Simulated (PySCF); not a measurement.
# One shape, several levels: C2H3ClSSi (SMILES Cl[SiH2]C1=CS1)

We compute a comparison of 6 runs (HF/3-21G, HF/def2-SVP, B3LYP/6-31G, B3LYP/6-31G*, PBE0/def2-SVP, SVWN5/def2-SVPD) of C2H3ClSSi. The job is set up through a Python script.

The calculation is run with PySCF 2.14.0.

**1. The molecule**

C2H3ClSSi has 8 atoms, charge 0, and is taken as a singlet. As SMILES, `Cl[SiH2]C1=CS1`. The coordinates come from a PBE0-D4/def2-TZVP relaxation. This is one conformer, not always the lowest.

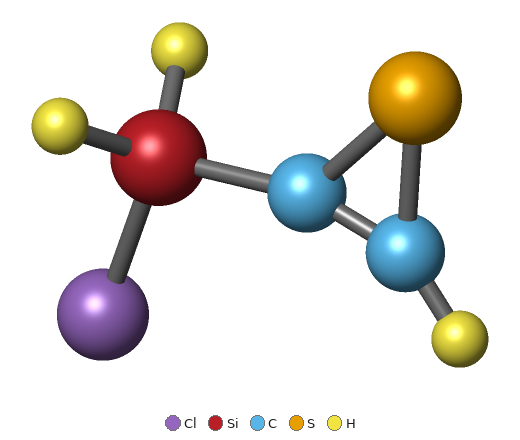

The structure, seen from a chosen angle (chlorine purple, silicon red, carbon blue, sulfur amber, hydrogen yellow).

**2. Energy and forces at HF/3-21G (run 1)**

The input, calc.py:

```python
from pyscf import gto

mol = gto.M(
    atom='''
Cl    -2.380000     0.899000     0.713200
Si    -0.453800     1.166500     0.070300
C      0.351100    -0.461700    -0.088600
C      0.538800    -1.728300    -0.069800
S      2.087500    -1.027100    -0.617200
H      0.285000     1.973500     1.064700
H     -0.468000     1.827500    -1.252200
H      0.131400    -2.706200     0.124200
''',
    verbose=3,
    charge=0,
    max_memory=1860,
    basis='3-21g',
)

mf = mol.RHF()
mf.conv_tol = 1e-10
mf.kernel()
if not mf.converged:
    mf = mf.newton().run(mf.mo_coeff, mf.mo_occ)

e_final = mf.e_tot
print('E = %.10f Eh' % e_final)
grad = mf.nuc_grad_method().kernel()
dip = mf.dip_moment()
pop, q = mf.mulliken_pop()
```

The run is started by

```sh
OMP_NUM_THREADS=1 python calc.py
```

Output:

```text
converged SCF energy = -1217.23816111892
[... 9 lines left out ...]
Dipole moment(X, Y, Z, Debye):  0.37961, -0.37694, -0.09984
[... 72 lines left out ...]
charge of    7H =      0.30457
```

Run time: 6.3 s. Hardware: 1 thread of Intel Xeon at 2.50GHz (Skylake/Cascade Lake), shared host; peak memory 0.13 GiB.

**3. Energy and gradient at HF/def2-SVP (run 2)**

The input, input.py:

```python
from pyscf import gto

molecule = gto.M(
    atom='''
Cl    -4.497548     1.698864     1.347753
Si    -0.857558     2.204366     0.132848
C      0.663483    -0.872487    -0.167430
C      1.018184    -3.266014    -0.131903
S      3.944803    -1.940938    -1.166339
H      0.538572     3.729375     2.011991
H     -0.884392     3.453474    -2.366315
H      0.248310    -5.113977     0.234704
''',
    basis='def2-svp',
    unit='bohr',
    max_memory=1860,
    spin=0,
    verbose=4,
)

mf = molecule.RHF()
mf.conv_tol = 1e-10
mf.kernel()
if not mf.converged:
    mf = mf.newton().run(mf.mo_coeff, mf.mo_occ)

energy = mf.e_tot
print(f'total energy: {energy:.8f} hartree')
grad = mf.nuc_grad_method().kernel()
dip = mf.dip_moment()
pop, q = mf.mulliken_pop()
```

The run is started by

```sh
OMP_NUM_THREADS=1 python input.py
```

Output:

```text
PySCF version 2.14.0

[... 68 lines left out ...]
converged SCF energy = -1222.97924784157
total energy: -1222.97924784 hartree
[... 11 lines left out ...]
Dipole moment(X, Y, Z, Debye): -0.64077, -0.46573,  0.23742
[... 106 lines left out ...]
charge of    7H =      0.10678
```

Run time: 21 s. Hardware: 1 thread of Intel Xeon at 2.50GHz (Skylake/Cascade Lake), shared host; peak memory 0.2 GiB.

**4. Energy and forces at B3LYP/6-31G (run 3)**

The input, calc.py:

```python
import pyscf.grad
from pyscf import gto, dft

molecule = gto.M(
    atom=[
    ('Cl', (-2.380000, 0.899000, 0.713200)),
    ('Si', (-0.453800, 1.166500, 0.070300)),
    ('C', (0.351100, -0.461700, -0.088600)),
    ('C', (0.538800, -1.728300, -0.069800)),
    ('S', (2.087500, -1.027100, -0.617200)),
    ('H', (0.285000, 1.973500, 1.064700)),
    ('H', (-0.468000, 1.827500, -1.252200)),
    ('H', (0.131400, -2.706200, 0.124200)),
],
    basis='6-31g',
    verbose=4,
    max_memory=1860,
)

mf = dft.RKS(molecule)
mf.xc = 'b3lyp'
mf.grids.level = 5
mf.conv_tol = 1e-10
mf.kernel()
if not mf.converged:
    mf = mf.newton().run(mf.mo_coeff, mf.mo_occ)

energy = mf.e_tot
print('E = %.10f Eh' % energy)
grad = mf.Gradients().kernel()
mf.analyze()
```

The run is started by

```sh
OMP_NUM_THREADS=1 python calc.py
```

Output:

```text
PySCF version 2.14.0

[... 98 lines left out ...]
DFT Exchange-Correlation Energy =      -86.899494053749123
[... 10 lines left out ...]
MO #9   energy= -7.21943067665733  occ= 2
[... 8 lines left out ...]
MO #18  energy= -0.916576369494716 occ= 2
[... 8 lines left out ...]
MO #27  energy= -0.374454764536378 occ= 2
[... 8 lines left out ...]
MO #36  energy= 0.0578561639342499 occ= 0
[... 8 lines left out ...]
MO #45  energy= 0.356618103292305  occ= 0
[... 8 lines left out ...]
MO #54  energy= 0.652644431384044  occ= 0
[... 8 lines left out ...]
MO #63  energy= 1.22671508117851   occ= 0
[... 74 lines left out ...]
Dipole moment(X, Y, Z, Debye):  0.01632, -0.23766,  0.00949
```

It took 49 s on 1 thread of Intel Xeon at 2.50GHz (Skylake/Cascade Lake), shared host; peak memory 0.63 GiB.

Runs 4 to 5 aren't shown in full; the table further down has their settings and results.

**5. Energy and forces at SVWN5/def2-SVPD (run 6)**

The input, calc.py:

```python
import pyscf.grad
from pyscf import gto, dft

mol = gto.M(
    atom='''
Cl  -2.380000   0.899000   0.713200
Si  -0.453800   1.166500   0.070300
C    0.351100  -0.461700  -0.088600
C    0.538800  -1.728300  -0.069800
S    2.087500  -1.027100  -0.617200
H    0.285000   1.973500   1.064700
H   -0.468000   1.827500  -1.252200
H    0.131400  -2.706200   0.124200
''',
    basis='def2-svpd',
    max_memory=1860,
    charge=0,
    verbose=3,
)

mf = dft.RKS(mol)
mf.xc = 'svwn'
mf.grids.level = 5
mf.conv_tol = 1e-10
mf.kernel()
if not mf.converged:
    mf = mf.newton().run(mf.mo_coeff, mf.mo_occ)

energy = mf.e_tot
print(f'total energy: {energy:.8f} hartree')
grad = mf.Gradients().kernel()
dip = mf.dip_moment()
pop, q = mf.mulliken_pop()
```

The run is started by

```sh
OMP_NUM_THREADS=1 python calc.py
```

Output:

```text
converged SCF energy = -1220.73562134495
total energy: -1220.73562134 hartree
[... 8 lines left out ...]
Dipole moment(X, Y, Z, Debye): -0.62122, -0.33917,  0.22311
[... 151 lines left out ...]
charge of    7H =     -0.15553
```

It took 89 s on 1 thread of Intel Xeon at 2.50GHz (Skylake/Cascade Lake), shared host; peak memory 0.97 GiB.

**6. Overview of the runs**

```csv
run,level,integration grid,energy (Eh),dipole moment (D),HOMO energy (eV),LUMO energy (eV),wall time
1,HF/3-21G,–,-1217.238161,0.54,-8.79,2.43,6.3 s
2,HF/def2-SVP,–,-1222.979248,0.83,-8.41,2.62,21 s
3,B3LYP/6-31G,5,-1225.729531,0.24,-5.69,-1.25,49 s
4,B3LYP/6-31G* (spherical functions),5,-1225.844151,0.65,-5.52,-1.22,74 s
5,PBE0/def2-SVP,5,-1224.931607,0.76,-5.76,-1.20,66 s
6,SVWN5/def2-SVPD,5,-1220.735621,0.74,-4.97,-2.59,89 s
```

**7. Summary of results**

| quantity | value |
| --- | --- |
| run 6: total energy | -1220.73562 Eh |
| run 6: dipole moment | 0.74 D |
| run 6: HOMO energy | -4.97 eV |
| run 6: LUMO energy | -2.59 eV |
| run 6: HOMO–LUMO gap | 2.37 eV |
| run 6: largest force on an atom | 1.183 eV/Å |

The dipole moment (its size) runs from 0.24 D (B3LYP/6-31G) to 0.83 D (HF/def2-SVP). The two ends differ in method and basis. The HOMO–LUMO gap runs from 2.37 eV (SVWN5/def2-SVPD) to 11.21 eV (HF/3-21G). Totals of different functionals can't be ranked against each other. All runs together took 5.1 min, the longest 89 s.
